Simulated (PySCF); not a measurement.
**CCl₃F: NMR shielding calculation**

CCl₃F (Trichloromonofluoromethane), SMILES FC(Cl)(Cl)Cl, computed with GIAO KT2/pcSseg-1 NMR shielding, non-relativistic, IEF-PCM dichloromethane (PySCF 2.14.0).

The geometry comes from this level: GFN2-xTB, MD frame at 2809.5 fs, 400 K. Figures and captions count atoms from 1; the log counts them from 0 in places.

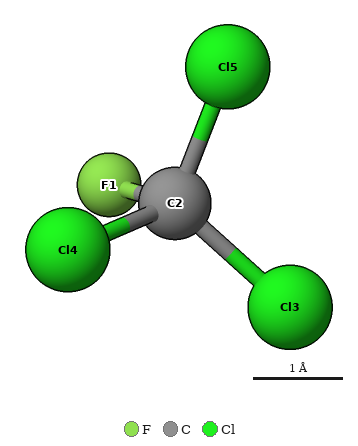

The structure (ball-and-stick view, seen at a tilt; atoms are numbered from 1 in the order of the input).

Input file:
```
{"job": {"kind": "nmr", "xc": "KT2", "basis": "pcSseg-1", "pop": false, "solvent": "dichloromethane"}, "charge": 0, "multiplicity": 1}
F     -3.112673     0.965579    -1.698087
C     -2.195845     0.613621    -0.804010
Cl    -2.774142    -0.140236     0.681779
Cl    -1.261739     2.192762    -0.419073
Cl    -1.178047    -0.434856    -1.674654
```

The first line tells a small driver script what to run in PySCF; the rest is the geometry in Å.

Machine: 1 CPU thread, shared host.

Run as:
```bash
OMP_NUM_THREADS=1 python <driver script> task.json out
```

Output:
```
coarse grid: 7048 points
cycle   1  E = -1530.3866536497  dE =  7.426e-01  |g| = 8.471e-01  |ddm| = 2.205e+00
cycle   2  E = -1529.8472510304  dE =  5.394e-01  |g| = 1.890e+00  |ddm| = 1.686e+00
cycle   3  E = -1530.5218552154  dE = -6.746e-01  |g| = 1.109e-01  |ddm| = 1.209e+00
cycle   4  E = -1530.5235271619  dE = -1.672e-03  |g| = 5.466e-02  |ddm| = 1.546e-01
cycle   5  E = -1530.5241531029  dE = -6.259e-04  |g| = 2.589e-02  |ddm| = 6.554e-02
cycle   6  E = -1530.5242715417  dE = -1.184e-04  |g| = 1.890e-03  |ddm| = 2.025e-02
cycle   7  E = -1530.5242723290  dE = -7.873e-07  |g| = 4.767e-04  |ddm| = 1.930e-03
final grid: 58056 points
cycle   8  E = -1530.5946154048  dE = -7.429e-05  |g| = 3.806e-02  |ddm| = 4.091e-02
cycle   9  E = -1530.5940570291  dE =  5.584e-04  |g| = 6.385e-02  |ddm| = 5.930e-02
cycle  10  E = -1530.5947929914  dE = -7.360e-04  |g| = 1.014e-02  |ddm| = 4.452e-02
cycle  11  E = -1530.5948146265  dE = -2.164e-05  |g| = 2.298e-03  |ddm| = 9.619e-03
cycle  12  E = -1530.5948156342  dE = -1.008e-06  |g| = 6.680e-04  |ddm| = 2.305e-03
cycle  13  E = -1530.5948157292  dE = -9.498e-08  |g| = 2.860e-05  |ddm| = 6.296e-04
cycle  14  E = -1530.5948157293  dE = -1.592e-10  |g| = 9.299e-06  |ddm| = 3.396e-05
```

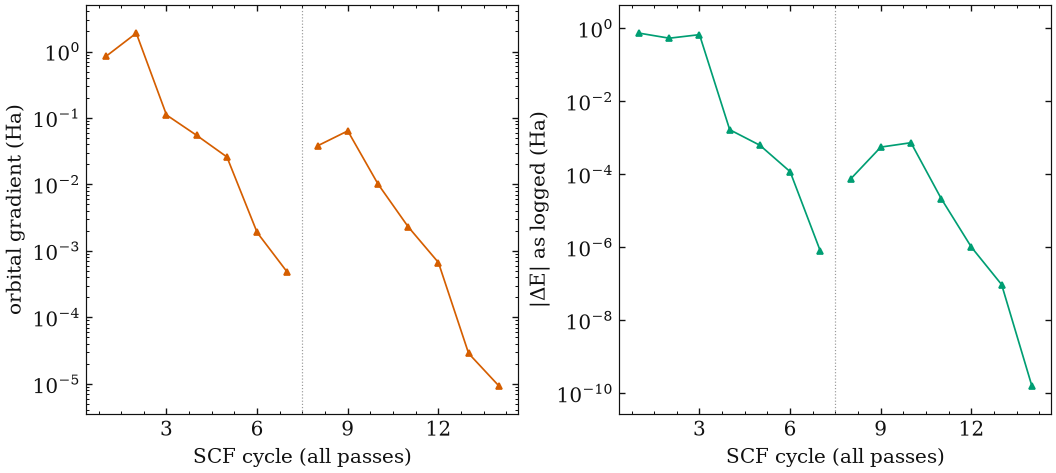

Convergence of the self-consistent field: orbital gradient and size of the energy change against the SCF cycle. The dotted line marks the change from a coarse to the final integration grid. The first 7 cycles use a coarse grid, the final grid takes over at cycle 8, and the field converges after 14 cycles in all.

```
converged SCF energy = -1530.5948157293

GIAO shielding tensors (ppm)
atom      isotropic    diamagn.    paramagn.     s11        s22        s33       span
  0 F      125.349     467.173    -341.824     85.143    124.662    166.242     81.099
  1 C       36.660     248.664    -212.004     30.280     33.301     46.399     16.119
  2 Cl     361.562    1146.386    -784.824     27.837    147.820    909.029    881.192
  3 Cl     225.911    1147.362    -921.451   -197.119   -121.110    995.962   1193.081
  4 Cl     391.881    1148.134    -756.254    123.729    171.490    880.423    756.694
```

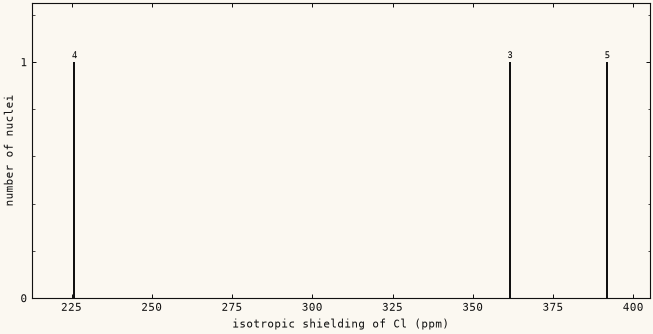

Isotropic shieldings of the chlorine nuclei in this fixed geometry, labelled by atom number; shielding grows to the right, so chemical shift grows to the left. The least shielded is Cl4 (225.9 ppm), the most shielded Cl5 (391.9 ppm).

Summary:

- outcome: converged
- total energy: −1530.594816 hartree
- HOMO: −7.80 eV
- LUMO: −2.79 eV
- dipole moment: 0.97 D
- isotropic shielding, F: 125.3 ppm
- isotropic shielding, C: 36.7 ppm
- isotropic shielding, Cl: 225.9 to 391.9 ppm
- wall time: 3.6 s
- peak memory: 0.43 GiB

Hardware used: one thread of Arm Neoverse V2. The machine was shared with other jobs.
